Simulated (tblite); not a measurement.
**GFN2-xTB run of SiPNH6 (SMILES [SiH3]NP)**

What is the electronic atomisation energy of SiPNH6 at GFN2-xTB? 

The calculation is run with tblite 0.8.0.

18 further runs of the same task are left out: 18 set aside as unsound or not needed.

### Step 1. The molecule

The species is SiPNH6 (9 atoms), meant as a singlet with charge 0. SMILES: `[SiH3]NP`. The coordinates come from a GFN2-xTB relaxation. This is one conformer, not always the lowest.

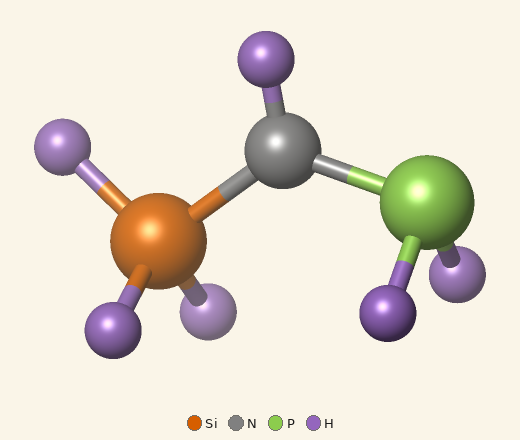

The structure, seen from a chosen angle (silicon orange, nitrogen grey, phosphorus green, hydrogen purple).

### Step 2. Energy and gradient at GFN2-xTB

Contents of run.py:

```python
import json
import numpy as np
from tblite.interface import Calculator

symbols = ["Si", "N", "P", "H", "H", "H", "H", "H", "H"]
numbers = np.array([14, 7, 15, 1, 1, 1, 1, 1, 1])
positions = np.array([  # bohr
    [-0.931049, 1.291269, -1.601486],
    [1.573594, -0.184040, -0.067520],
    [1.449363, -2.034498, 2.543552],
    [-2.756147, -0.679092, -2.264478],
    [0.245286, 2.480001, -3.792775],
    [-2.126188, 3.135623, 0.088042],
    [3.347877, 0.300277, -0.553142],
    [-0.468085, -3.669924, 1.705950],
    [-0.334670, -0.639597, 3.941855],
])

calculator = Calculator("GFN2-xTB", numbers, positions, charge=0, uhf=0)
calculator.set("verbosity", 0)
calculator.set("accuracy", 0.1)
calculator.add("spin-polarization", 1.0)
sp = calculator.singlepoint()

print(f"Energy: {sp.get('energy') * 27.211386:.8f} eV")
eps = np.atleast_2d(sp.get("orbital-energies")) * 27.211386
occ = np.atleast_2d(sp.get("orbital-occupations"))
filled = occ.sum(axis=0) if eps.shape[0] == 1 else occ[0]
homo = np.nonzero(filled > 0.5)[0].max()
print(f"HOMO {eps[0, homo]:.4f} eV")
if homo + 1 < eps.shape[1]:
    print(f"LUMO {eps[0, homo + 1]:.4f} eV, gap {eps[0, homo + 1] - eps[0, homo]:.4f} eV")
mu = sp.get("dipole") * 2.541746
print(f"dipole: {np.linalg.norm(mu):.4f} D, components " + " ".join(f"{c:.4f}" for c in mu))
q = sp.get("charges")
g = sp.get("gradient")
print("atom     charge      dE/dx        dE/dy        dE/dz   (Eh/bohr)")
for i, s in enumerate(symbols):
    print(f"{s:<2}{i + 1:<3} {q[i]:9.4f} {g[i, 0]:12.7f} {g[i, 1]:12.7f} {g[i, 2]:12.7f}")
print(f"gradient norm {np.linalg.norm(g):.6f} Eh/bohr")
out = {k: np.asarray(sp.get(k)).tolist() for k in ("energy", "gradient", "charges", "dipole", "orbital-energies", "orbital-occupations")}
out.update(symbols=symbols, positions=(positions * 0.529177210903).tolist())
json.dump(out, open("results.json", "w"))
```

The run is started by

```sh
$ python run.py
```

Output:

```text
Energy: -278.97585458 eV
HOMO -10.5452 eV
LUMO -5.6719 eV, gap 4.8732 eV
dipole: 1.4471 D, components -0.7126 0.9164 -0.8640
atom     charge      dE/dx        dE/dy        dE/dz   (Eh/bohr)
Si1      0.4944   -0.0000180    0.0001762   -0.0000959
N 2     -0.3583    0.0004408   -0.0001097    0.0001039
P 3     -0.0682    0.0000697   -0.0000068    0.0000274
H 4     -0.0852   -0.0000568   -0.0000325    0.0000062
H 5     -0.1025   -0.0000274   -0.0000296   -0.0000212
H 6     -0.0881   -0.0000044    0.0000742   -0.0000090
H 7      0.1597   -0.0003255    0.0000007   -0.0000142
H 8      0.0272    0.0000177   -0.0000356    0.0000053
H 9      0.0209   -0.0000961   -0.0000367   -0.0000026
gradient norm 0.000627 Eh/bohr
```

It took 0.17 s on 1 thread of Intel Xeon at 2.70GHz, shared host.

### Step 3. The H atom: the energy at GFN2-xTB

Contents of script.py:

```python
# GFN2-xTB single point
import json
import numpy as np
from tblite.interface import Calculator

symbols = ["H"]
numbers = np.array([1])
positions = np.array([
    [0.000000, 0.000000, 0.000000],
]) / 0.52917721

xtb = Calculator("GFN2-xTB", numbers, positions, charge=0, uhf=1)
xtb.set("verbosity", 0)
xtb.set("accuracy", 0.1)
xtb.add("spin-polarization", 1.0)
result = xtb.singlepoint()

print(f"total energy: {result.get('energy') * 627.5095:.8f} kcal/mol")
eps = np.atleast_2d(result.get("orbital-energies")) * 27.211386
occ = np.atleast_2d(result.get("orbital-occupations"))
filled = occ.sum(axis=0) if eps.shape[0] == 1 else occ[0]
homo = np.nonzero(filled > 0.5)[0].max()
print("  MO   occupation   energy/eV")
for i in range(max(0, homo - 4), min(eps.shape[1], homo + 5)):
    print(f"{i + 1:4d} {filled[i]:10.4f} {eps[0, i]:12.4f}")
mu = result.get("dipole") * 2.541746
print(f"dipole: {np.linalg.norm(mu):.4f} D, components " + " ".join(f"{c:.4f}" for c in mu))
q = result.get("charges")
print("Charges:", " ".join(f"{s}{i + 1}={c:+.4f}" for i, (s, c) in enumerate(zip(symbols, q))))
out = {k: np.asarray(result.get(k)).tolist() for k in ("energy", "gradient", "charges", "dipole", "orbital-energies", "orbital-occupations")}
out.update(symbols=symbols, positions=(positions * 0.529177210903).tolist())
json.dump(out, open("results.json", "w"))
```

Run the same way, it converges to -0.42930 Eh (log not shown).

### Step 4. The N atom: a single-point energy at GFN2-xTB

Contents of calc.py:

```python
import json
import numpy as np
from tblite.interface import Calculator

symbols = ["N"]
numbers = np.array([7])
positions = np.array([  # bohr
    [0.000000, 0.000000, 0.000000],
])

xtb = Calculator("GFN2-xTB", numbers, positions, charge=0, uhf=3)
xtb.set("accuracy", 0.1)
xtb.add("spin-polarization", 1.0)
sp = xtb.singlepoint()

print(f"total energy: {sp.get('energy') * 2625.4996:.8f} kJ/mol")
eps = np.atleast_2d(sp.get("orbital-energies")) * 27.211386
occ = np.atleast_2d(sp.get("orbital-occupations"))
filled = occ.sum(axis=0) if eps.shape[0] == 1 else occ[0]
homo = np.nonzero(filled > 0.5)[0].max()
print("  MO   occupation   energy/eV")
for i in range(max(0, homo - 4), min(eps.shape[1], homo + 5)):
    print(f"{i + 1:4d} {filled[i]:10.4f} {eps[0, i]:12.4f}")
mu = sp.get("dipole") * 2.541746
print(f"|mu|: {np.linalg.norm(mu):.4f} D, components " + " ".join(f"{c:.4f}" for c in mu))
q = sp.get("charges")
print("Charges:", " ".join(f"{s}{i + 1}={c:+.4f}" for i, (s, c) in enumerate(zip(symbols, q))))
out = {k: np.asarray(sp.get(k)).tolist() for k in ("energy", "gradient", "charges", "dipole", "orbital-energies", "orbital-occupations")}
out.update(symbols=symbols, positions=(positions * 0.529177210903).tolist())
json.dump(out, open("results.json", "w"))
```

The run is started by

```sh
$ python calc.py
```

Output:

```text
------------------------------------------------------------
  cycle        total energy    energy error   density error
------------------------------------------------------------
      1     -2.720349161272  -2.7203492E+00   6.5712874E-01
      2     -2.720349161272   0.0000000E+00   3.9427724E-01
      3     -2.720349161272   0.0000000E+00   2.3654269E-05
      4     -2.720349161272   0.0000000E+00   1.7470453E-13
------------------------------------------------------------

 total:                                   0.001 sec
total energy: -7142.27563478 kJ/mol
  MO   occupation   energy/eV
   1     1.0000     -18.8617
   2     1.0000     -14.7496
   3     1.0000     -14.7496
   4     1.0000     -14.7496
|mu|: 0.0000 D, components 0.0000 0.0000 0.0000
Charges: N1=+0.0000
```

Run time: 0.15 s. Hardware: 1 thread of Intel Xeon at 2.70GHz, shared host.

### Step 5. The P atom: a single-point energy at GFN2-xTB

Contents of start.xyz:

```xyz
1
start geometry
P      0.000000     0.000000     0.000000
```

Contents of calc.py:

```python
"""GFN2-xTB single point"""
import json
import numpy as np
from tblite.interface import Calculator
from tblite.interface import symbols_to_numbers

symbols = list(map(str, np.loadtxt("start.xyz", skiprows=2, usecols=0, dtype=str, ndmin=1)))
numbers = np.array(symbols_to_numbers(symbols))
positions = np.loadtxt("start.xyz", skiprows=2, usecols=(1, 2, 3), ndmin=2) / 0.529177210903

calc = Calculator("GFN2-xTB", numbers, positions, charge=0, uhf=3)
calc.set("accuracy", 0.1)
calc.add("spin-polarization", 1.0)
sp = calc.singlepoint()

print(f"Energy: {sp.get('energy') * 27.211386:.8f} eV")
eps = np.atleast_2d(sp.get("orbital-energies")) * 27.211386
occ = np.atleast_2d(sp.get("orbital-occupations"))
filled = occ.sum(axis=0) if eps.shape[0] == 1 else occ[0]
homo = np.nonzero(filled > 0.5)[0].max()
print("  MO   occupation   energy/eV")
for i in range(max(0, homo - 4), min(eps.shape[1], homo + 5)):
    print(f"{i + 1:4d} {filled[i]:10.4f} {eps[0, i]:12.4f}")
mu = sp.get("dipole") * 2.541746
print(f"Dipole moment: {np.linalg.norm(mu):.4f} D, components " + " ".join(f"{c:.4f}" for c in mu))
q = sp.get("charges")
print("Charges:", " ".join(f"{s}{i + 1}={c:+.4f}" for i, (s, c) in enumerate(zip(symbols, q))))
out = {k: np.asarray(sp.get(k)).tolist() for k in ("energy", "gradient", "charges", "dipole", "orbital-energies", "orbital-occupations")}
out.update(symbols=symbols, positions=(positions * 0.529177210903).tolist())
json.dump(out, open("results.json", "w"))
```

Run the same way, it converges to -2.44123 Eh (log not shown).

### Step 6. The Si atom: the energy at GFN2-xTB

Contents of start.xyz:

```xyz
1

Si     0.000000     0.000000     0.000000
```

Contents of calc.py:

```python
"""GFN2-xTB single point with ASE"""
import json
import numpy as np
from ase.io import read
from tblite.ase import TBLite
from ase.units import kcal, mol as mol_
from ase.units import Debye

molecule = read("start.xyz")
start = molecule.get_positions()

molecule.calc = TBLite(
    method="GFN2-xTB",
    multiplicity=3,
    accuracy=0.1,
    spin_polarization=1.0,
    verbosity=0,
)
print(f"E: {molecule.get_potential_energy() / (kcal / mol_):.6f} kcal/mol")
print(f"Dipole: {np.linalg.norm(molecule.get_dipole_moment()) / Debye:.4f} D")
for a, q in zip(molecule, molecule.get_charges()):
    print(f"{a.symbol}{a.index + 1} {q:+.4f}")
json.dump(dict(energy=molecule.get_potential_energy(), forces=molecule.get_forces().tolist(), dipole=molecule.get_dipole_moment().tolist(), charges=molecule.get_charges().tolist(),
               symbols=molecule.get_chemical_symbols(), start=start.tolist(), final=molecule.positions.tolist()), open("results.json", "w"))
```

Run the same way, it converges to -1.59836 Eh (log not shown).

### Step 7. Results

Level: GFN2-xTB.

| quantity | value |
| --- | --- |
| molecule: total energy | -10.25217 Eh |
| molecule: dipole moment | 1.45 D |
| molecule: HOMO energy | -10.55 eV |
| molecule: LUMO energy | -5.67 eV |
| molecule: HOMO–LUMO gap | 4.87 eV |
| molecule: largest force on an atom | 0.024 eV/Å |
| H atom: total energy | -0.42930 Eh |
| H atom: dipole moment | 0.00 D |
| H atom: HOMO energy (as the program lists it) | -12.66 eV |
| H atom: largest force on an atom | 0.000 eV/Å |
| N atom: total energy | -2.72035 Eh |
| N atom: dipole moment | 0.00 D |
| N atom: HOMO energy (as the program lists it) | -14.75 eV |
| N atom: largest force on an atom | 0.000 eV/Å |
| P atom: total energy | -2.44123 Eh |
| P atom: dipole moment | 0.00 D |
| P atom: HOMO energy (as the program lists it) | -10.98 eV |
| P atom: LUMO energy (as the program lists it) | -1.11 eV |
| P atom: largest force on an atom | 0.000 eV/Å |
| Si atom: total energy | -1.59836 Eh |
| Si atom: dipole moment | 0.00 D |
| Si atom: largest force on an atom | 0.000 eV/Å |
| electronic atomisation energy | 24.938 eV |

Taking the molecule apart into free atoms costs 24.94 eV (575 kcal/mol), before zero-point energy and without spin-orbit coupling. Tight-binding and semi-empirical models aren't fitted to free atoms, so this value can be far from the true one.
